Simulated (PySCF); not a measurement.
# CrF₄ (-2): ligand-field states

Wanted: ligand-field states for CrF₄ (-2).

Computed with PySCF 2.14.0 and routines of our own; the level stands in each step. Atoms count from 0.

## 1. The system as given

5 atoms, charge -2, states of the metal's open shell are computed; geometry from: model geometry, bond lengths from ionic radii.

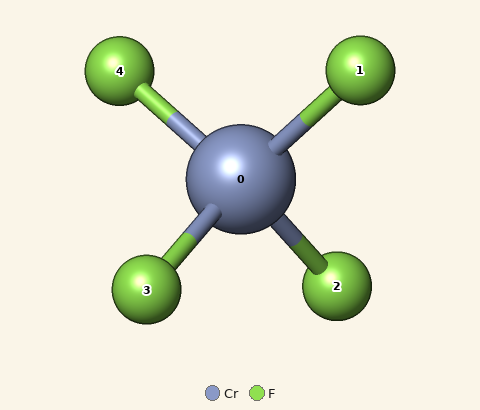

The starting geometry (chromium light blue, fluorine green); sticks join atoms by distance alone.

## 2. Ligand-field states: state-averaged CASSCF in water

The job: settings as JSON, then the geometry in Å.

```
{"job": {"kind": "lf", "basis": {"metal": "x2c-TZVPall", "ligand": "x2c-SVPall"}, "nevpt": true, "solvent": "water"}, "charge": -2, "metal": "Cr", "open_shell": "d4"}
Cr     0.000000     0.000000     0.000000
F      1.143153     1.143153     1.143154
F     -1.143153    -1.143153     1.143154
F     -1.143153     1.143153    -1.143154
F      1.143153    -1.143153    -1.143154
```

Method: state-averaged CASSCF of the metal d shell, SC-NEVPT2 on the averaged canonical orbitals, state-interaction spin-orbit coupling.

Launch:

```
> OMP_NUM_THREADS=1 python lf_run.py task.json out
```

One launch serves the whole session: the jobs run in the order shown.

The log of the run:

```text
basis functions 104, electrons 62, active (4e, 5o)
stage 1: DIIS on the effective Fock matrix, level shift 0.30
cycle   1  E = -1446.5897978629  dE = -1.447e+03  max|g| = 1.396e+00
cycle   2  E = -1442.4460781992  dE =  4.144e+00  max|g| = 2.613e+00
cycle   3  E = -1443.6468476127  dE = -1.201e+00  max|g| = 2.373e+00
cycle   4  E = -1447.3876128398  dE = -3.741e+00  max|g| = 4.016e-01
cycle   5  E = -1447.6842515592  dE = -2.966e-01  max|g| = 9.792e-02
cycle   6  E = -1447.7063834171  dE = -2.213e-02  max|g| = 4.813e-02
cycle   7  E = -1447.7132270164  dE = -6.844e-03  max|g| = 2.436e-02
cycle   8  E = -1447.7137593796  dE = -5.324e-04  max|g| = 1.675e-02
cycle   9  E = -1447.7143471982  dE = -5.878e-04  max|g| = 3.379e-03
cycle  10  E = -1447.7143636939  dE = -1.650e-05  max|g| = 3.543e-03
cycle  11  E = -1447.7143900130  dE = -2.632e-05  max|g| = 1.901e-03
cycle  12  E = -1447.7143977738  dE = -7.761e-06  max|g| = 6.380e-04
cycle  13  E = -1447.7143985629  dE = -7.891e-07  max|g| = 3.662e-04
cycle  14  E = -1447.7143987724  dE = -2.095e-07  max|g| = 2.208e-04
cycle  15  E = -1447.7143988430  dE = -7.059e-08  max|g| = 1.737e-04
cycle  16  E = -1447.7143988697  dE = -2.673e-08  max|g| = 9.702e-05
cycle  17  E = -1447.7143988782  dE = -8.513e-09  max|g| = 5.960e-05
cycle  18  E = -1447.7143988814  dE = -3.170e-09  max|g| = 3.414e-05
cycle  19  E = -1447.7143988824  dE = -1.051e-09  max|g| = 2.091e-05
cycle  20  E = -1447.7143988828  dE = -3.745e-10  max|g| = 1.205e-05
cycle  21  E = -1447.7143988829  dE = -1.248e-10  max|g| = 7.245e-06
converged average energy = -1447.7143988829

 mult deg   label        CASSCF/cm-1   NEVPT2/cm-1
   5   3   5T2                 0.0           0.0
   5   2   5E               4317.8        4727.1
   3   3   3T1             16210.2       14317.8
   3   3   3T2             18024.8       16574.5
   1   1   1A1             21559.1       18119.7
   3   3   3T1             19735.4       18236.8
   3   3   3T2             21958.2       19572.1
   3   2   3E              21234.4       20022.1
   3   3   3T1             22452.0       20242.5
   1   3   1T1             24684.5       22078.0
   3   3   3T2             24772.5       22545.8
   3   1   3A2             25223.4       22927.5
   3   3   3T1             24627.2       23005.7
   3   2   3E              25657.9       23633.8
   1   3   1T2             27619.2       25912.2
   3   1   3A1             28276.0       26016.8
   1   2   1E              29046.9       26073.8
   3   3   3T2             31099.7       26752.8
   1   1   1A1             29889.5       26838.8
   3   3   3T1             28830.6       27002.4
   1   3   1T1             31611.2       28737.8
   1   3   1T2             31126.9       29175.2
   1   1   1A2             31312.4       29812.5
   3   2   3E              34063.4       29913.5
   1   3   1T2             34939.9       31787.6
   1   2   1E              33826.2       31815.9
   1   3   1T2             36909.1       33025.2
   1   1   1A1             38413.6       33145.4
   1   2   1E              40861.0       37157.7
   1   1   1A2             43457.5       38240.5
   1   3   1T1             44852.5       39638.2
   1   3   1T2             44969.5       40008.0
   3   1   3A2             51292.3       44446.4
   3   3   3T1             51409.8       44473.2
   3   3   3T2             52300.4       45632.7
   3   3   3T1             54044.6       47283.2
   1   3   1T2             56782.2       49814.2
   1   2   1E              59430.0       52809.6
   1   3   1T1             60088.1       53377.1
   1   1   1A1             61453.2       54747.0
   1   2   1E              77118.5       65417.7
   1   3   1T2             79858.9       68473.5
   1   1   1A1            101677.4       86240.9

spin-orbit levels / cm-1
      0.00  x1  5T2 1.00
     11.89  x3  5T2 1.00
     22.16  x3  5T2 1.00
    168.33  x2  5T2 1.00
    174.78  x3  5T2 1.00
    278.42  x3  5T2 1.00
   4854.93  x1  5E 1.00
   4857.52  x3  5E 1.00
   4860.11  x2  5E 1.00
   4862.47  x3  5E 1.00
   4864.83  x1  5E 1.00
  14204.45  x1  3T1 0.98
  14362.54  x3  3T1 1.00
  14515.71  x2  3T1 1.00
  14527.02  x3  3T1 1.00
  16661.49  x3  3T2 0.99
  16685.14  x2  3T2 0.99
  16717.64  x3  3T2 1.00
  16731.51  x1  3T2 1.00
  18216.83  x1  1A1 0.67 3T1 0.32
  18328.73  x2  3T1 0.98
  18332.71  x3  3T1 0.98
  18341.71  x3  3T1 0.98
  18467.27  x1  3T1 0.67 1A1 0.32
  19420.48  x1  3T2 1.00
  19548.73  x3  3T2 0.96
  19788.60  x3  3T2 0.82 3E 0.17
```

It took 9.7 s on 1 thread of Arm Neoverse V1, shared host; peak memory 0.28 GiB.

From this job:

```tsv
quantity	value
spin-orbit constant ζ	225 cm⁻¹
```

Powder susceptibility:

```tsv
T (K)	χT (cm³ K/mol)	μ(eff)
2	0.383	1.75
5	0.909	2.70
10	1.374	3.31
20	1.627	3.61
30	1.726	3.71
50	1.866	3.86
75	2.019	4.02
100	2.157	4.15
150	2.376	4.36
200	2.530	4.50
250	2.640	4.59
300	2.721	4.67
```

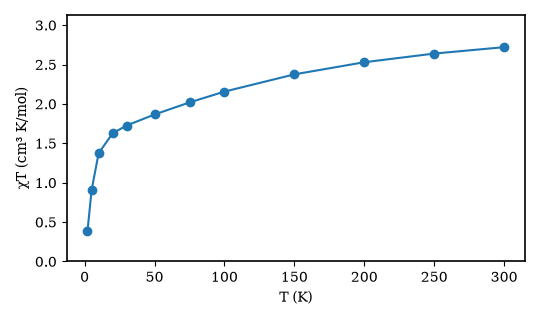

χT against temperature.

## 3. Ligand-field states: state-averaged CASSCF (angle to the S4 axis at 45°) in water

The job: settings as JSON, then the geometry in Å.

```
{"job": {"kind": "lf", "basis": {"metal": "x2c-TZVPall", "ligand": "x2c-SVPall"}, "nevpt": true, "solvent": "water", "reuse": true}, "charge": -2, "metal": "Cr", "open_shell": "d4"}
Cr     0.000000     0.000000     0.000000
F      0.990000     0.990000     1.400071
F     -0.990000    -0.990000     1.400071
F     -0.990000     0.990000    -1.400071
F      0.990000    -0.990000    -1.400071
```

Method: state-averaged CASSCF of the metal d shell, SC-NEVPT2 on the averaged canonical orbitals, state-interaction spin-orbit coupling.

The log of the run:

```text
basis functions 104, electrons 62, active (4e, 5o)
start from the orbitals of the previous structure
stage 1: DIIS on the effective Fock matrix, level shift 0.30
cycle   1  E = -1446.8429741597  dE = -1.447e+03  max|g| = 1.850e+00
cycle   2  E = -1447.6179055844  dE = -7.749e-01  max|g| = 3.113e-01
cycle   3  E = -1447.6913972688  dE = -7.349e-02  max|g| = 1.286e-01
cycle   4  E = -1447.7029723727  dE = -1.158e-02  max|g| = 4.661e-02
cycle   5  E = -1447.7059337148  dE = -2.961e-03  max|g| = 2.097e-02
cycle   6  E = -1447.7065473965  dE = -6.137e-04  max|g| = 1.121e-02
cycle   7  E = -1447.7067429925  dE = -1.956e-04  max|g| = 5.426e-03
cycle   8  E = -1447.7068012512  dE = -5.826e-05  max|g| = 2.452e-03
cycle   9  E = -1447.7068172458  dE = -1.599e-05  max|g| = 1.458e-03
cycle  10  E = -1447.7068212466  dE = -4.001e-06  max|g| = 7.823e-04
cycle  11  E = -1447.7068223699  dE = -1.123e-06  max|g| = 4.297e-04
cycle  12  E = -1447.7068226291  dE = -2.593e-07  max|g| = 2.290e-04
cycle  13  E = -1447.7068226945  dE = -6.536e-08  max|g| = 1.304e-04
cycle  14  E = -1447.7068227156  dE = -2.105e-08  max|g| = 7.229e-05
cycle  15  E = -1447.7068227225  dE = -6.969e-09  max|g| = 4.266e-05
cycle  16  E = -1447.7068227253  dE = -2.739e-09  max|g| = 2.448e-05
cycle  17  E = -1447.7068227261  dE = -7.876e-10  max|g| = 1.384e-05
cycle  18  E = -1447.7068227263  dE = -2.265e-10  max|g| = 7.572e-06
converged average energy = -1447.7068227263

 mult deg   label        CASSCF/cm-1   NEVPT2/cm-1
   5   2   5E                  0.0           0.0
   5   1   5A1              4404.6        5428.8
   5   1   5B2              5303.4        5927.3
   5   1   5B1              7527.0        8328.5
   3   1   3A2             16048.8       13571.4
   3   1   3B2             17848.0       15269.6
   3   2   3E              17991.5       16562.0
   3   1   3B1             19386.5       16997.4
   3   2   3E              19286.4       17975.9
   3   2   3E              20081.6       18436.0
   1   1   1A1             22881.6       19281.0
   3   2   3E              22126.8       20063.9
   3   2   3E              22883.5       20483.9
   1   1   1A2             24158.3       21122.4
   3   2   3E              23757.3       21224.5
   3   1   3A2             22701.9       22028.6
   1   1   1A1             27074.4       23168.7
   3   1   3A1             23665.0       23432.1
   3   1   3B2             24999.0       23886.2
   3   1   3A2             25711.9       24265.1
   1   2   1E              26860.8       24690.8
   3   1   3B1             26076.1       24714.4
   3   1   3B2             27311.8       25669.3
   3   1   3A2             26778.3       25853.4
   1   2   1E              28155.4       26307.6
   3   1   3A1             28187.9       26420.7
   3   1   3B1             28642.1       27216.6
   3   2   3E              28503.0       27233.2
   1   1   1B2             30056.0       27655.3
   3   1   3A2             29481.3       27813.8
   1   2   1E              30842.2       27917.5
   3   1   3A1             29781.0       27958.4
   1   1   1B1             30798.8       28246.2
   3   2   3E              32335.0       28395.0
   3   1   3B2             34195.5       30365.7
   3   2   3E              32020.1       30761.7
   1   1   1B2             31996.2       31026.2
   1   1   1B1             32135.7       31068.5
   1   2   1E              33343.8       31440.2
   1   1   1A1             33759.8       31547.7
   3   1   3B1             36117.3       32433.4
   1   1   1A2             34888.8       32519.9
   3   1   3A1             36213.3       32592.5
   1   1   1B2             35329.2       32599.3
   1   1   1B1             35101.9       32906.5
   1   2   1E              36225.0       32983.2
   1   1   1A1             35642.5       33984.8
   1   1   1B2             37730.0       34407.1
   1   1   1A1             39080.0       34565.4
   1   2   1E              38988.0       35469.4
   1   1   1B1             39210.8       35725.9
   1   2   1E              45124.8       41169.8
   1   1   1A1             45279.5       41529.9
   1   1   1B1             46023.5       41678.6
   1   1   1B2             46318.6       41877.8
   1   2   1E              47453.1       42483.7
   3   2   3E              50852.1       44064.0
   1   1   1A2             49082.0       44175.5
   3   2   3E              51583.8       45423.4
   3   1   3B1             53680.6       47322.1

spin-orbit levels / cm-1
      0.00  x2  5E 1.00
     39.90  x1  5E 1.00
     56.54  x1  5E 1.00
    100.41  x2  5E 1.00
    155.32  x1  5E 1.00
    155.34  x1  5E 1.00
    214.08  x2  5E 1.00
   5541.75  x2  5A1 1.00
   5545.20  x2  5A1 1.00
   5546.34  x1  5A1 1.00
   6012.02  x2  5B2 0.99
   6033.09  x2  5B2 1.00
   6040.14  x1  5B2 1.00
   8439.99  x1  5B1 1.00
   8443.72  x2  5B1 1.00
   8454.79  x2  5B1 0.99
  13653.18  x1  3A2 0.99
  13683.70  x2  3A2 1.00
  15350.22  x2  3B2 0.98
  15358.57  x1  3B2 0.99
  16512.57  x1  3E 0.98
  16553.38  x1  3E 1.00
  16674.72  x2  3E 0.99
  16785.54  x1  3E 0.99
  16791.07  x1  3E 0.99
  17085.18  x1  3B1 0.98
  17117.20  x2  3B1 0.98
  18025.98  x1  3E 0.98
  18032.05  x1  3E 0.97
  18082.78  x2  3E 0.99
```

Wall time 5.8 s (1 thread of Arm Neoverse V1, shared host); peak memory 0.29 GiB.

In short:

```tsv
quantity	value
spin-orbit constant ζ	225 cm⁻¹
```

Powder susceptibility:

```tsv
T (K)	χT (cm³ K/mol)	μ(eff)
2	1.284	3.20
20	1.752	3.74
100	2.436	4.41
300	2.828	4.75
```

## 4. Ligand-field states: state-averaged CASSCF (angle to the S4 axis at 50°) in water

The job: settings as JSON, then the geometry in Å.

```
{"job": {"kind": "lf", "basis": {"metal": "x2c-TZVPall", "ligand": "x2c-SVPall"}, "nevpt": true, "solvent": "water", "reuse": true}, "charge": -2, "metal": "Cr", "open_shell": "d4"}
Cr     0.000000     0.000000     0.000000
F      1.072517     1.072517     1.272719
F     -1.072517    -1.072517     1.272719
F     -1.072517     1.072517    -1.272719
F      1.072517    -1.072517    -1.272719
```

Method: state-averaged CASSCF of the metal d shell, SC-NEVPT2 on the averaged canonical orbitals, state-interaction spin-orbit coupling.

The log of the run:

```text
basis functions 104, electrons 62, active (4e, 5o)
start from the orbitals of the previous structure
stage 1: DIIS on the effective Fock matrix, level shift 0.30
cycle   1  E = -1447.4705722855  dE = -1.447e+03  max|g| = 9.398e-01
cycle   2  E = -1447.6882585062  dE = -2.177e-01  max|g| = 1.419e-01
cycle   3  E = -1447.7087658128  dE = -2.051e-02  max|g| = 6.755e-02
cycle   4  E = -1447.7121504499  dE = -3.385e-03  max|g| = 2.342e-02
cycle   5  E = -1447.7128226405  dE = -6.722e-04  max|g| = 1.135e-02
cycle   6  E = -1447.7129819022  dE = -1.593e-04  max|g| = 5.572e-03
cycle   7  E = -1447.7130285044  dE = -4.660e-05  max|g| = 2.754e-03
cycle   8  E = -1447.7130418548  dE = -1.335e-05  max|g| = 1.261e-03
cycle   9  E = -1447.7130453704  dE = -3.516e-06  max|g| = 7.460e-04
cycle  10  E = -1447.7130463137  dE = -9.433e-07  max|g| = 4.042e-04
cycle  11  E = -1447.7130465572  dE = -2.435e-07  max|g| = 2.186e-04
cycle  12  E = -1447.7130466107  dE = -5.355e-08  max|g| = 1.170e-04
cycle  13  E = -1447.7130466239  dE = -1.316e-08  max|g| = 6.581e-05
cycle  14  E = -1447.7130466283  dE = -4.421e-09  max|g| = 3.663e-05
cycle  15  E = -1447.7130466298  dE = -1.463e-09  max|g| = 2.113e-05
cycle  16  E = -1447.7130466303  dE = -5.273e-10  max|g| = 1.198e-05
cycle  17  E = -1447.7130466305  dE = -1.419e-10  max|g| = 6.825e-06
converged average energy = -1447.7130466305

 mult deg   label        CASSCF/cm-1   NEVPT2/cm-1
   5   2   5E                  0.0           0.0
   5   1   5B2              2802.5        3093.2
   5   1   5A1              4441.1        5023.2
   5   1   5B1              6011.6        6586.1
   3   1   3A2             16225.0       14150.2
   3   2   3E              17335.4       15646.9
   3   1   3B2             18361.1       16343.3
   3   2   3E              18798.3       17528.6
   3   2   3E              20023.9       18444.7
   3   1   3B1             20622.3       18850.4
   1   1   1A1             22370.0       18945.5
   3   2   3E              22544.1       20122.7
   3   1   3A2             21503.5       20351.2
   3   2   3E              22609.0       20485.2
   1   1   1A2             24469.9       21764.4
   3   1   3B2             23607.8       21881.3
   3   2   3E              24217.0       21964.5
   3   1   3A1             22887.2       22224.4
   3   1   3A2             24171.3       22314.8
   1   2   1E              26008.9       23558.6
   3   1   3B1             25665.4       23782.1
   3   1   3B2             26002.5       24013.4
   3   1   3A1             26803.4       24713.3
   3   1   3A2             26089.2       24781.9
   1   1   1A1             28250.5       24863.3
   3   2   3E              26704.3       25092.6
   3   1   3B1             27207.3       25440.8
   1   2   1E              27937.6       26233.6
   3   1   3A2             28869.2       27014.6
   3   1   3A1             29132.6       27015.7
   1   1   1B2             29349.9       27612.3
   1   1   1B1             30244.0       27623.7
   3   2   3E              31847.1       27650.1
   3   1   3B2             32560.8       28388.3
   1   2   1E              31302.9       28635.5
   3   2   3E              30403.2       28815.4
   1   1   1A1             31893.8       29212.2
   1   1   1B2             31620.4       29919.4
   1   2   1E              32572.9       30476.7
   1   1   1B1             31978.9       30562.7
   1   1   1A2             33425.6       30758.1
   3   1   3A1             35102.2       31129.1
   3   1   3B1             35099.5       31136.6
   1   1   1B2             35080.6       31975.1
   1   1   1B1             34497.7       32405.6
   1   2   1E              35945.6       32793.1
   1   1   1A1             34918.2       33113.1
   1   1   1B2             37414.1       33735.7
   1   1   1A1             38970.3       33991.7
   1   2   1E              38114.4       34431.5
   1   1   1B1             40041.0       36223.7
   1   1   1A1             43249.2       39554.4
   1   1   1B1             44802.0       40001.8
   1   2   1E              44848.7       40076.9
   1   1   1B2             45645.2       40852.0
   1   2   1E              46321.0       41299.7
   1   1   1A2             47108.0       42009.4
   3   2   3E              51199.8       44319.5
   3   2   3E              52035.8       45452.5
   3   1   3B1             52412.4       45740.5

spin-orbit levels / cm-1
      0.00  x2  5E 1.00
     37.33  x1  5E 1.00
     54.92  x1  5E 1.00
     97.09  x2  5E 1.00
    150.54  x1  5E 1.00
    152.32  x1  5E 1.00
    210.39  x2  5E 1.00
   3185.05  x1  5B2 0.99
   3185.07  x1  5B2 0.99
   3202.09  x2  5B2 1.00
   3207.76  x1  5B2 1.00
   5135.59  x2  5A1 1.00
   5139.27  x2  5A1 1.00
   5140.50  x1  5A1 1.00
   6697.43  x1  5B1 1.00
   6699.64  x2  5B1 1.00
   6706.25  x2  5B1 0.99
  14220.57  x1  3A2 0.99
  14258.08  x2  3A2 1.00
  15602.19  x1  3E 0.98
  15646.39  x1  3E 1.00
  15751.16  x2  3E 0.99
  15841.40  x1  3E 0.97 3B2 0.03
  15866.09  x1  3E 1.00
  16440.30  x2  3B2 0.98
  16458.27  x1  3B2 0.96 3E 0.03
  17589.83  x1  3E 0.99
  17612.32  x1  3E 0.99
  17629.67  x2  3E 1.00
  17657.03  x1  3E 1.00
```

Run time: 5.8 s. Hardware: 1 thread of Arm Neoverse V1, shared host; peak memory 0.29 GiB.

Key values:

```tsv
quantity	value
spin-orbit constant ζ	225 cm⁻¹
```

Powder susceptibility:

```tsv
T (K)	χT (cm³ K/mol)	μ(eff)
2	1.285	3.21
20	1.764	3.76
100	2.431	4.41
300	2.819	4.75
```

[end of part 1 of 3]
